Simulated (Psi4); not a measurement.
AlH$_{2}$O (charge +1): single-point calculation

System: AlH$_{2}$O, charge +1.
Method: B3LYP/def2-SVP, RKS (Psi4 1.11).

The geometry was optimised with B3LYP/def2-SVP.

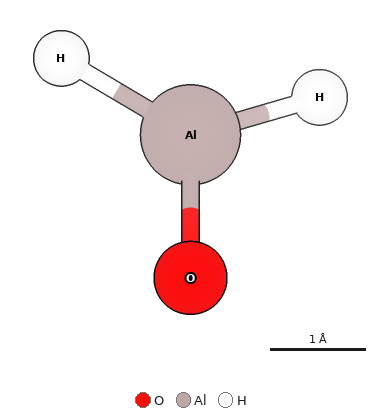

The input geometry (ball-and-stick view, seen at a tilt). Sticks mark near contacts. Bond lengths as drawn: Al–H 1.58 Å and Al–O 1.74 Å.

Input file (input.dat)
```
memory 1600 MB

molecule m {
  1 1
  O      0.11873149    -1.62561422     2.66068714
  Al     0.02113848     0.06027093    -0.15825700
  H     -2.17106666    -0.67220393    -2.04676615
  H      2.13497100     2.13694766    -0.51584043
  units au
  symmetry c1
}

set basis def2-SVP

result, w = energy("b3lyp", return_wfn=True)
```

Run as:
```bash
psi4 -n 1 input.dat output.dat
```

Log
```
Psi4 1.11 release

   => Loading Basis Set <=

    Name: DEF2-SVP
    Role: ORBITAL
    Keyword: BASIS

         ---------------------------------------------------------
                                   SCF
                              RKS Reference
                        1 Threads,   1525 MiB Core
         ---------------------------------------------------------

  ==> Geometry <==

    Molecular point group: c1
    Full point group: C1

    Geometry (in Bohr), charge = 1, multiplicity = 1:

       Center              X                  Y                   Z               Mass
    ------------   -----------------  -----------------  -----------------  -----------------
         O            0.064653763593    -1.116654842676     1.867108163227    15.994914619570
         AL          -0.032939246407     0.569230307324    -0.951835976773    26.981538530000
         H           -2.225144386407    -0.163244552676    -2.840345126773     1.007825032230
         H            2.080893273593     2.645907037324    -1.309419406773     1.007825032230

  Running in c1 symmetry.

  Rotational constants: A =      4.15139  B =      0.49842  C =      0.44499 [cm^-1]
  Rotational constants: A = 124455.43250  B =  14942.13828  C =  13340.47849 [MHz]
  Nuclear repulsion =   43.553205043545496

  Charge       = 1
  Multiplicity = 1
  Electrons    = 22
  Nalpha       = 11
  Nbeta        = 11

  ==> Algorithm <==

  SCF Algorithm Type is DF.
  DIIS enabled.
  MOM disabled.
  Fractional occupation disabled.
  Guess Type is SAD.
  Energy threshold   = 1.00e-06
  Density threshold  = 1.00e-06
  Integral threshold = 1.00e-12

  ==> Primary Basis <==

  Basis Set: DEF2-SVP
    Blend: DEF2-SVP
    Number of shells: 20
    Number of basis functions: 42
    Number of Cartesian functions: 44
    Spherical Harmonics?: true
    Max angular momentum: 2

  ==> DFT Potential <==

   => LibXC <=

    Version 7.1.2

   => Composite Functional: B3LYP <=

    B3LYP Hyb-GGA Exchange-Correlation Functional

    Deriv               =              1
    GGA                 =           TRUE
    Meta                =          FALSE

    Exchange Hybrid     =           TRUE
    MP2 Hybrid          =          FALSE

   => Exchange Functionals <=

    0.0800   Slater exchange
    0.7200         Becke 88

   => Exact (HF) Exchange <=

    0.2000               HF

   => Correlation Functionals <=

    0.1900   Vosko, Wilk & Nusair (VWN5_RPA)
    0.8100   Lee, Yang & Parr

   => LibXC Density Thresholds  <==

    XC_HYB_GGA_XC_B3LYP:  1.00E-15

   => Molecular Quadrature <=

    Radial Scheme          =       TREUTLER
    Pruning Scheme         =           NONE
    Nuclear Scheme         =       TREUTLER

    Blocking Scheme        =         OCTREE
    BS radius alpha        =              1
    Pruning alpha          =              1
    Radial Points          =             75
    Spherical Points       =            302
    Total Points           =          87688
    Total Blocks           =            706
    Max Points             =            255
    Max Functions          =             42
    Weights Tolerance      =       1.00E-15

   => Loading Basis Set <=

    Name: (DEF2-SVP AUX)
    Role: JKFIT
    Keyword: DF_BASIS_SCF

  ==> Integral Setup <==

  DFHelper Memory: AOs need 0.004 GiB; user supplied 1.025 GiB.
  SCF_SUBTYPE=INCORE selected. In-core MEM_DF algorithm will be used.
  Using in-core AOs.

  ==> MemDFJK: Density-Fitted J/K Matrices <==

    J tasked:                   Yes
    K tasked:                   Yes
    wK tasked:                   No
    Memory [MiB]:              1050
    Algorithm:                 Core
    Schwarz Cutoff:           1E-12
    Mask sparsity (%):       0.1134
    Fitting Condition:        1E-10

   => Auxiliary Basis Set <=

  Basis Set: (DEF2-SVP AUX)
    Blend: DEF2-UNIVERSAL-JKFIT
    Number of shells: 75
    Number of basis functions: 241
    Number of Cartesian functions: 288
    Spherical Harmonics?: true
    Max angular momentum: 4

  Cached 100.0% of DFT collocation blocks in 0.092 [GiB].

  Minimum eigenvalue in the overlap matrix is 3.7522385820E-02.
  Reciprocal condition number of the overlap matrix is 1.0680549458E-02.
    Using symmetric orthogonalization.

  ==> Pre-Iterations <==

  SCF Guess: Superposition of Atomic Densities via on-the-fly atomic UHF (no occupation information).

   -------------------------
    Irrep   Nso     Nmo
   -------------------------
     A         42      42
   -------------------------
    Total      42      42
   -------------------------

  ==> Iterations <==

                           Total Energy        Delta E     RMS |[F,P]|

   @DF-RKS iter SAD:  -317.98730039519455   -3.17987e+02   0.00000e+00
   @DF-RKS iter   1:  -317.75303698172917    2.34263e-01   2.06458e-02 DIIS/ADIIS
   @DF-RKS iter   2:  -310.18988896500326    7.56315e+00   5.29693e-02 DIIS/ADIIS
   @DF-RKS iter   3:  -317.92749615032596   -7.73761e+00   1.66114e-02 DIIS/ADIIS
   @DF-RKS iter   4:  -318.16050362358482   -2.33007e-01   7.54832e-03 DIIS/ADIIS
   @DF-RKS iter   5:  -318.22429268193827   -6.37891e-02   2.58670e-03 DIIS/ADIIS
   @DF-RKS iter   6:  -318.23286783406576   -8.57515e-03   3.61266e-04 DIIS/ADIIS
   @DF-RKS iter   7:  -318.23272570295160    1.42131e-04   4.69561e-04 DIIS/ADIIS
   @DF-RKS iter   8:  -318.23290645518682   -1.80752e-04   2.47395e-04 DIIS/ADIIS
   @DF-RKS iter   9:  -318.23297820798695   -7.17528e-05   8.81260e-06 DIIS
   @DF-RKS iter  10:  -318.23297828640085   -7.84139e-08   1.76856e-06 DIIS
   @DF-RKS iter  11:  -318.23297828989303   -3.49218e-09   1.04793e-07 DIIS
  Energy and wave function converged.

  ==> Post-Iterations <==

   Electrons on quadrature grid:
      Ntotal   =   22.0000070966 ; deviation = 7.097e-06

    Orbital Energies [Eh]
    ---------------------

    Doubly Occupied:

       1A    -56.341759     2A    -19.495478     3A     -4.448748
       4A     -3.007211     5A     -3.002669     6A     -3.001663
       7A     -1.206889     8A     -0.709518     9A     -0.635289
      10A     -0.624988    11A     -0.618212

    Virtual:

      12A     -0.536326    13A     -0.289339    14A     -0.229299
      15A     -0.204590    16A     -0.106761    17A     -0.101251
      18A      0.021335    19A      0.075896    20A      0.106658
      21A      0.121204    22A      0.189827    23A      0.225147
      24A      0.233593    25A      0.362932    26A      0.496402
      27A      0.508432    28A      0.740820    29A      0.749949
      30A      0.756482    31A      0.962940    32A      1.194879
      33A      1.248586    34A      1.275018    35A      1.314910
      36A      1.691457    37A      1.802235    38A      2.306390
      39A      2.317698    40A      2.406693    41A      2.415900
      42A      2.769736

    Final Occupation by Irrep:
              A
    DOCC [    11 ]
    NA   [    11 ]
    NB   [    11 ]

  @DF-RKS Final Energy:  -318.23297828989303

   => Energetics <=

    Nuclear Repulsion Energy =             43.5532050435454963
    One-Electron Energy =                -521.4767843816804316
    Two-Electron Energy =                 181.9348486931516220
    DFT Exchange-Correlation Energy =     -22.2442476449097377
    Empirical Dispersion Energy =           0.0000000000000000
    VV10 Nonlocal Energy =                  0.0000000000000000
    Total Energy =                       -318.2329782898930830

Computation Completed

Properties will be evaluated at   0.000000,   0.000000,   0.000000 [a0]

Properties computed using the SCF density matrix

 Multipole Moments:

 ------------------------------------------------------------------------------------
     Multipole            Electronic (a.u.)      Nuclear  (a.u.)        Total (a.u.)
 ------------------------------------------------------------------------------------

 L = 1.  Multiply by 2.5417464519 to convert [e a0] to [Debye]
 Dipole X            :          0.0065481           -0.0552312           -0.0486831
 Dipole Y            :         -0.1074157            0.9494177            0.8420020
 Dipole Z            :          0.1786679           -1.5867669           -1.4080991
 Magnitude           :                                                    1.6413654

 ------------------------------------------------------------------------------------

	total time  =          2 seconds =       0.03 minutes

    Psi4 run time: 0:00:02.01
```

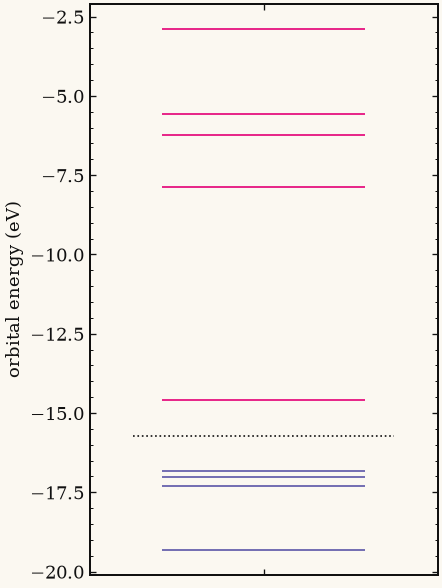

Orbital energies near the frontier; the dotted line parts filled from empty levels, and levels within 0.02 eV of each other stand side by side. Highest filled −16.82 eV, lowest empty −14.59 eV, 2.23 eV apart.

Key numbers

- outcome: converged
- total energy: −318.232978 hartree
- basis functions: 42
- HOMO: −16.82 eV
- LUMO: −14.59 eV
- hardware: 1 thread of Intel Xeon (Granite Rapids), 64 GiB of memory available, shared host
- wall time: 3.3 s
- peak memory: 0.29 GiB
